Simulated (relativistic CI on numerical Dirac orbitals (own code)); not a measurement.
## Relativistic CI calculation, with input and output: Ru⁴⁺

- system: Ru⁴⁺.
- method: Dirac-Coulomb-Breit CI, KLI orbitals optimised for each configuration, model QED (radiative potential, 1s self-energy scaled to tabulated hydrogen-like ionisation energies), valence Slater integrals scaled by 0.7, Kramers-Heisenberg scattering through one core-hole configuration in a parametric crystal field (relativistic CI on numerical Dirac orbitals, in-house)

The input:
```
atom Ru  Z=44  charge=4  electrons=40
nucleus A=102  rms_radius_fm=4.4809
hamiltonian dirac-coulomb  breit=on  qed=on  c_scale=1
orbitals kli  potential=per-configuration
slater_scale 0.7
correlation none
mixing on
configurations
  [Kr] 4d4
  [Ne] 3s2 3p5 3d10 4s2 4p6 4d5
end
rixs M2,3 T=300 core_hole_width=1.2
crystal_field D4h 10Dq=29050 Ds=1070 Dt=80
```

Launched within a batch (the task file carries these settings):
```bash
python <driver script> task.json out
```

The program writes its results to a structured record and prints no log; tables and figures of this report are taken from that record.

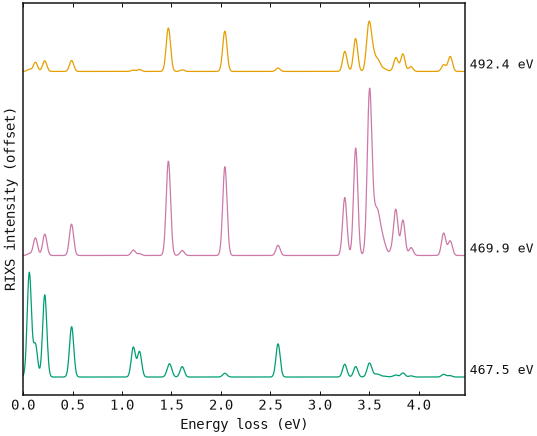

**Figure 1.** Resonant inelastic X-ray scattering at the M₂,₃ edge of Ru⁴⁺, [Kr] 4d⁴, in a field of D4h symmetry with 10Dq = 29,050, Ds = 1,070, Dt = 80 cm⁻¹, for three incident energies; the elastic line is left out and the lowest final levels are broadened by a Gaussian of 0.05 eV. Computed by the Kramers–Heisenberg formula on Dirac–Coulomb–Breit multiplets, Slater integrals scaled by 0.7, 300 K, core-hole width 1.2 eV, all polarisations summed. At 467.5 eV the curve peaks at 0.065, 0.22, 0.49, 1.1, 1.2, 1.5, 2.6, 3.3, 3.4 and 3.5 eV; among the strongest single levels are 0.0633 eV (A₂, S = 1.0, 87 %), 0.218 eV (B₁, S = 1.0, 43 %) and 2.58 eV (A₁, S = 0.1, 28 %). At 469.9 eV the curve peaks at 0.22, 0.49, 1.5, 2.0, 3.3, 3.4, 3.5, 3.8, 3.8 and 4.3 eV; among the strongest single levels are 3.50 eV (A₂, S = 1.0, 100 %), 3.36 eV (E, S = 1.0, 72 %) and 1.47 eV (A₁, S = 2.0, 48 %). At 492.4 eV the curve peaks at 0.22, 0.49, 1.5, 2.0, 3.3, 3.4, 3.5, 3.8, 3.8 and 4.3 eV; among the strongest single levels are 1.47 eV (A₁, S = 2.0, 17 %), 2.04 eV (B₁+B₂, S = 2.0, 16 %) and 3.25 eV (E, S = 1.0, 16 %). Percentages refer to the strongest inelastic level of all.

Key numbers:

- outcome: converged
- hardware: 1 CPU thread, shared host
- CPU time: 2.3 s

Notes:

Caveats: free-ion energies: absolute edge positions are off by a few eV from solids; atomic spin-orbit and Slater integrals without covalency.
